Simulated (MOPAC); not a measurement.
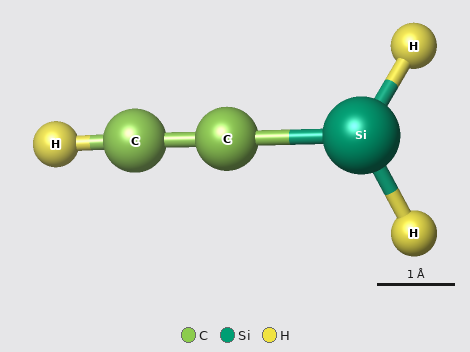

The structure as given in the input (ball-and-stick view, seen on its broad side). Bond lengths as drawn: C–C 1.22 Å, C–H 1.05 Å, C–Si 1.81 Å and H–Si 1.48 to 1.49 Å.

## C$_{2}$H$_{3}$Si: geometry relaxation (part 1 of 2)

The run: geometry relaxation of C$_{2}$H$_{3}$Si, multiplicity 2, SMILES C#C[SiH2]. Method and program: PM7-HH, unrestricted, dispersion built in (MOPAC 23.2.5).

The atoms were displaced at random from an optimised geometry.

The input (run.mop):
```
PM7-HH PRECISE CYCLES=300 BONDS GNORM=0.05 EF DOUBLET UHF DISP AUX(PRECISION=6) T=10M THREADS=1
optimise of C2H3Si
C#C[SiH2]
C      1.027388    -1.314188     0.547405
C      0.394200    -0.352879     0.147384
Si    -0.442373     1.127910    -0.462831
H      1.572936    -2.148072     0.866348
H     -1.149373     0.880292    -1.742780
H     -1.348877     1.698357     0.571828
```

Hardware: 1 thread of Intel Xeon (Granite Rapids), 64 GiB of memory available, shared host.

Launch command:
```bash
mopac run.mop
```

Output:
```
MOPAC v23.2.5
PM7-HH CALCULATION RESULTS

 *  PM7        - The PM7 Hamiltonian to be used
 *  DOUBLET    - SPIN STATE DEFINED AS A DOUBLET
 *  UHF        - UNRESTRICTED HARTREE-FOCK CALCULATION
 *  PRECISE    - TIGHTER CRITERIA TO BE USED
 *  EF         - USE EF ROUTINE FOR MINIMUM SEARCH
 *  THREADS=1  - MULTI-THREADING NOT USED
 *  CYCLES=    - DO A MAXIMUM OF 300 STEPS
 *  GNORM      - EXIT WHEN GRADIENT NORM DROPS BELOW 0.050
 *  AUX        - OUTPUT AUXILIARY INFORMATION
 *  DISP       - PRINT DISPERSION AND HYDROGEN BOND ENERGIES
 *  BONDS      - FINAL BOND-ORDER MATRIX TO BE PRINTED
PM7-HH PRECISE CYCLES=300 BONDS GNORM=0.05 EF DOUBLET UHF DISP AUX(PRECISION=6) T=10M THREADS=1
 optimise of C2H3Si
 C#C[SiH2]
   ATOM   CHEMICAL          X               Y               Z
  NUMBER   SYMBOL      (ANGSTROMS)     (ANGSTROMS)     (ANGSTROMS)

     1       C          1.02738800  *  -1.31418800  *   0.54740500  *
     2       C          0.39420000  *  -0.35287900  *   0.14738400  *
     3      Si         -0.44237300  *   1.12791000  *  -0.46283100  *
     4       H          1.57293600  *  -2.14807200  *   0.86634800  *
     5       H         -1.14937300  *   0.88029200  *  -1.74278000  *
     6       H         -1.34887700  *   1.69835700  *   0.57182800  *

          CARTESIAN COORDINATES

    NO.       ATOM           X           Y           Z

     1         C          1.0274     -1.3142      0.5474
     2         C          0.3942     -0.3529      0.1474
     3        Si         -0.4424      1.1279     -0.4628
     4         H          1.5729     -2.1481      0.8663
     5         H         -1.1494      0.8803     -1.7428
     6         H         -1.3489      1.6984      0.5718

           Empirical Formula: C2 H3 Si  =     6 atoms

      MOLECULAR POINT GROUP   :   Cs

 DOUBLET STATE CALCULATION

          UHF CALCULATION, NO. OF ALPHA ELECTRONS =    8
                           NO. OF BETA  ELECTRONS =    7

          Geometry optimization using EF

          DIAGONAL MATRIX USED AS START HESSIAN
```

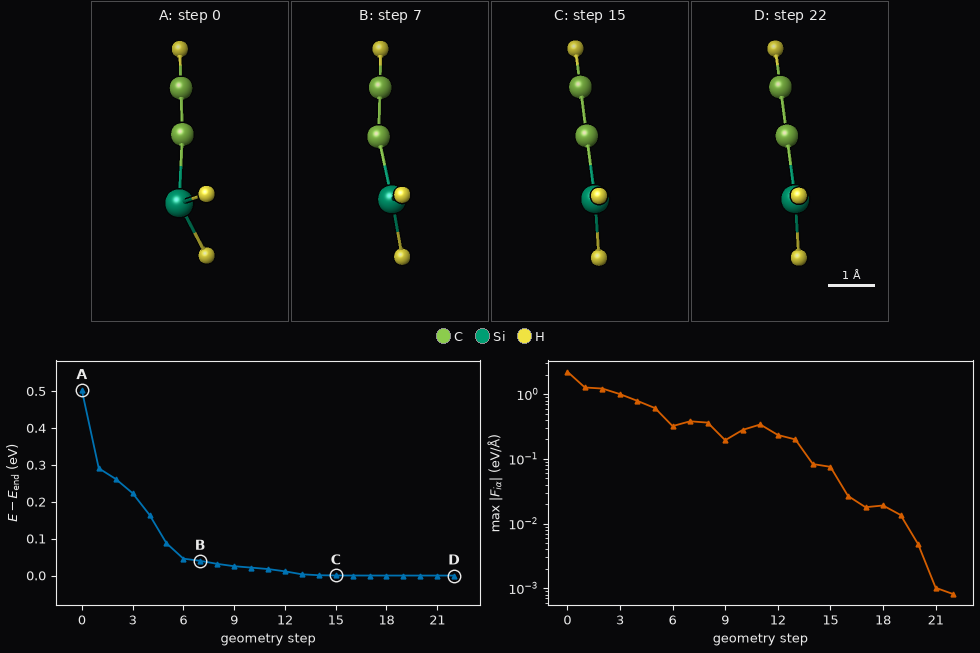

Frames of the relaxation (ball-and-stick view, seen at an oblique angle) above the curves, on which the letters mark them (steps are counted from 0).

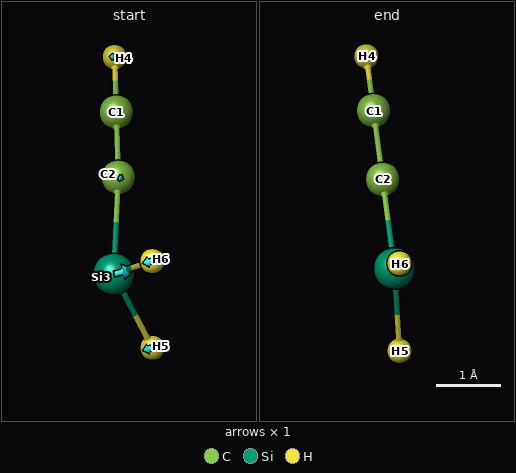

Before (left) and after (right) the relaxation, at one scale (ball-and-stick view, seen at an oblique angle). The teal arrows give the displacements, at true length. The atom that moves furthest after the best rigid fit is Si3 (0.37 Å). Largest moves by element: Si 0.37 Å, H 0.18 Å, C 0.10 Å. Among the contacts that change: C2–Si3 1.807 → 1.680 Å, C1–C2 1.219 → 1.294 Å, Si3–H6 1.489 → 1.441 Å, Si3–H5 1.483 → 1.441 Å. Among the angles that change: C2–Si3–H6 111.2° → 120.4°, C2–Si3–H5 112.0° → 120.5°, H5–Si3–H6 111.9° → 119.1°. Over 22 geometry steps the energy falls by 0.503 eV. Largest force component: 2.2 eV/Å at the start, 0.00081 eV/Å at the end. (Atoms are counted from 1 in the order of the input.)

```
 CYCLE:     1 TIME:   0.000 TIME LEFT: 10.00M  GRAD.:    80.092 HEAT:  68.95063
 CYCLE:     2 TIME:   0.008 TIME LEFT: 10.00M  GRAD.:    53.584 HEAT:  64.06448
 CYCLE:     3 TIME:   0.000 TIME LEFT: 10.00M  GRAD.:    50.131 HEAT:  63.39780
 CYCLE:     4 TIME:   0.008 TIME LEFT: 10.00M  GRAD.:    34.991 HEAT:  62.50780
 CYCLE:     5 TIME:   0.000 TIME LEFT: 10.00M  GRAD.:    26.210 HEAT:  61.15041
 CYCLE:     6 TIME:   0.000 TIME LEFT: 10.00M  GRAD.:    18.665 HEAT:  59.37788
 CYCLE:     7 TIME:   0.000 TIME LEFT: 10.00M  GRAD.:    11.950 HEAT:  58.41266
 CYCLE:     8 TIME:   0.000 TIME LEFT: 10.00M  GRAD.:    10.693 HEAT:  58.27661
 CYCLE:     9 TIME:   0.000 TIME LEFT: 10.00M  GRAD.:    12.328 HEAT:  58.08760
 CYCLE:    10 TIME:   0.008 TIME LEFT: 10.00M  GRAD.:     8.674 HEAT:  57.94115
 CYCLE:    11 TIME:   0.000 TIME LEFT: 10.00M  GRAD.:     9.357 HEAT:  57.85407
 CYCLE:    12 TIME:   0.000 TIME LEFT: 10.00M  GRAD.:    10.998 HEAT:  57.76349
 CYCLE:    13 TIME:   0.000 TIME LEFT: 10.00M  GRAD.:     9.229 HEAT:  57.62181
 CYCLE:    14 TIME:   0.000 TIME LEFT: 10.00M  GRAD.:     8.352 HEAT:  57.43477
 CYCLE:    15 TIME:   0.000 TIME LEFT: 10.00M  GRAD.:     2.890 HEAT:  57.37744
 CYCLE:    16 TIME:   0.008 TIME LEFT: 10.00M  GRAD.:     2.622 HEAT:  57.36099
 CYCLE:    17 TIME:   0.000 TIME LEFT: 10.00M  GRAD.:     0.971 HEAT:  57.35941
 CYCLE:    18 TIME:   0.000 TIME LEFT: 10.00M  GRAD.:     0.767 HEAT:  57.35828
 CYCLE:    19 TIME:   0.000 TIME LEFT: 10.00M  GRAD.:     0.713 HEAT:  57.35712
 CYCLE:    20 TIME:   0.000 TIME LEFT: 10.00M  GRAD.:     0.510 HEAT:  57.35674
 CYCLE:    21 TIME:   0.000 TIME LEFT: 10.00M  GRAD.:     0.174 HEAT:  57.35659
 CYCLE:    22 TIME:   0.000 TIME LEFT: 10.00M  GRAD.:     0.061 HEAT:  57.35652
 CYCLE:    23 TIME:   0.008 TIME LEFT: 10.00M  GRAD.:     0.038 HEAT:  57.35651

     GRADIENT =  0.03848 IS LESS THAN CUTOFF =  0.05000

 -------------------------------------------------------------------------------
 PM7-HH PRECISE CYCLES=300 BONDS GNORM=0.05 EF DOUBLET UHF DISP AUX(PRECISION=6) T=10M THREADS=1
 optimise of C2H3Si
 C#C[SiH2]

     GEOMETRY OPTIMISED USING EIGENVECTOR FOLLOWING (EF).
     SCF FIELD WAS ACHIEVED

                              PM7-HH CALCULATION

          FINAL HEAT OF FORMATION =         57.35651 KCAL/MOL =     239.97965 KJ/MOL

          TOTAL ENERGY            =      -8890.70112 KCAL/MOL = ELECTRONIC ENERGY + CORE-CORE REPULSION
          ENERGY OF ATOMS         =       8944.70009 KCAL/MOL
                              SUM =         53.99897 KCAL/MOL
          DISPERSION ENERGY       =         -0.09621 KCAL/MOL
          H - H CORRECTION ENERGY =          0.07091 KCAL/MOL
                              SUM =         53.97367 KCAL/MOL = FINAL HEAT OF FORMATION

     *    WARNING - An energy term is incorrect or missing!

     *    FINAL HEAT OF FORMATION     =     57.35651 KCAL/MOL
     *    SUM OF CONTRIBUTIONS TO HoF =     53.97367 KCAL/MOL
     *                     DIFFERENCE =      3.38284 KCAL/MOL

          TOTAL ENERGY            =       -385.53729 EV
          ELECTRONIC ENERGY       =       -933.97909 EV
          CORE-CORE REPULSION     =        548.44180 EV
          COSMO AREA              =        107.38 SQUARE ANGSTROMS
          COSMO VOLUME            =         93.49 CUBIC ANGSTROMS

          GRADIENT NORM           =          0.03848          =       0.01571 PER ATOM
          IONIZATION POTENTIAL    =          9.016846 EV
          ALPHA SOMO LUMO (EV)    =         -9.017  0.778
          BETA  SOMO LUMO (EV)    =        -10.972 -1.202
          NO. OF ALPHA ELECTRONS  =          8
          NO. OF BETA  ELECTRONS  =          7
          MOLECULAR WEIGHT        =         55.1312         POINT GROUP:  C2v

          MOLECULAR DIMENSIONS (Angstroms)

            Atom       Atom       Distance
            H     5    H     4     4.88830
            H     6    H     4     2.40189
            C     2    H     5     0.00037

          SCF CALCULATIONS        =         28

          WALL-CLOCK TIME         =      0.047 SECONDS
          COMPUTATION TIME        =      0.041 SECONDS

   ATOM   CHEMICAL          X               Y               Z
  NUMBER   SYMBOL      (ANGSTROMS)     (ANGSTROMS)     (ANGSTROMS)

     1       C          1.06531883  *  -1.30828788  *   0.54259916  *
     2       C          0.35717676  *  -0.30981229  *   0.12370116  *
     3      Si         -0.56195063  *   0.98726019  *  -0.41930171  *
     4       H          1.62541656  *  -2.09813621  *   0.87402559  *
     5       H         -0.85869085  *   1.13623194  *  -1.82107750  *
     6       H         -1.06395053  *   1.96590118  *   0.51101219  *

                             CARTESIAN COORDINATES

   1    C        1.065318826    -1.308287878     0.542599161
   2    C        0.357176762    -0.309812292     0.123701158
   3   Si       -0.561950630     0.987260194    -0.419301707
   4    H        1.625416562    -2.098136213     0.874025593
   5    H       -0.858690855     1.136231938    -1.821077505
   6    H       -1.063950525     1.965901180     0.511012195

           Empirical Formula: C2 H3 Si  =     6 atoms

      MOLECULAR POINT GROUP   :   C2v

          ALPHA EIGENVALUES
 -25.90114 -19.90027 -16.64096 -13.86405 -13.20600 -11.78458 -10.99776  -9.01685
   0.77777   1.07300   2.60643   3.41612   5.40430   6.52884   6.71043  20.36354
  20.92406  20.98570  21.90015  22.01304

           BETA EIGENVALUES
 -25.85416 -19.77272 -16.45099 -13.90195 -13.25040 -11.30455 -10.97164  -1.20191
   0.83353   1.49876   2.57227   3.35607   5.47556   6.62172   7.21265  20.63224
  21.15810  21.21848  21.94065  22.08670

              NET ATOMIC CHARGES AND DIPOLE CONTRIBUTIONS

  ATOM NO.   TYPE          CHARGE      No. of ELECS.   s-Pop       p-Pop       d-Pop
    1          C          -0.126091        4.1261     1.17310     2.95299
    2          C          -0.214989        4.2150     1.16962     3.04537
    3         Si           0.076070        3.9239     0.88928     2.92382     0.11083
    4          H           0.178788        0.8212     0.82121
    5          H           0.043115        0.9569     0.95688
    6          H           0.043107        0.9569     0.95689
 DIPOLE           X         Y         Z       TOTAL
 POINT-CHG.    -0.222     0.314    -0.130     0.405
 HYBRID         0.501    -0.708     0.296     0.916
 SUM            0.280    -0.394     0.166     0.511

          ATOMIC ORBITAL ELECTRON POPULATIONS

     Atom    s        px        py        pz      x^2-y^2     xz        z^2       yz        xy
    1  C   1.17310   0.98441   1.00138   0.96721
    2  C   1.16962   1.00999   1.02201   1.01337
    3 Si   0.88928   0.96659   0.91844   1.03879   0.01612   0.01443   0.02907   0.02873   0.02248
    4  H   0.82121
    5  H   0.95688
    6  H   0.95689

                    (SZ)    =    0.500000
                    (S**2)  =    0.787765

          ATOMIC ORBITAL SPIN POPULATIONS

    Atom   Total    s     px     py     pz   x^2-y^2  xz     z^2    yz     xy
         Atomic
    1  C  0.3479  0.010  0.181  0.089  0.068
    2  C -0.2668 -0.011 -0.125 -0.067 -0.064
    3 Si  0.9632  0.029  0.640  0.276  0.024 -0.002 -0.001 -0.001 -0.001 -0.001
    4  H -0.0086 -0.009
    5  H -0.0178 -0.018
    6  H -0.0178 -0.018

          BONDING CONTRIBUTION OF EACH ALPHA M.O.

  0.9452  0.9518  1.0289  1.0051  0.9781  0.8031  1.0186  0.2297 -0.9641 -1.0069
 -0.8852 -0.9668 -0.9914 -0.9360 -0.9199 -0.0000 -0.0638 -0.0259 -0.0968 -0.1037

          BONDING CONTRIBUTION OF EACH BETA  M.O.

  0.9470  0.9503  1.0331  0.9997  0.9714  1.0549  1.0198 -0.2112 -0.9488 -0.8075
 -0.8833 -0.9810 -0.9999 -0.9552 -0.8876 -0.0000 -0.0604 -0.0361 -0.1024 -0.1027

            (VALENCIES)   BOND ORDERS

     1  C     (3.954)     2  C 2.900     4  H 0.994     3 Si 0.053

     2  C     (3.938)     1  C 2.900     3 Si 1.138

     3 Si     (4.032)     2  C 1.138     5  H 1.023     6  H 1.023     1  C 0.053

     4  H     (0.968)     1  C 0.994

     5  H     (0.998)     3 Si 1.023

     6  H     (0.998)     3 Si 1.023

 *                    *
 * JOB ENDED NORMALLY *
 *                    *

 TOTAL JOB TIME:             0.05 SECONDS

 == MOPAC DONE ==
```
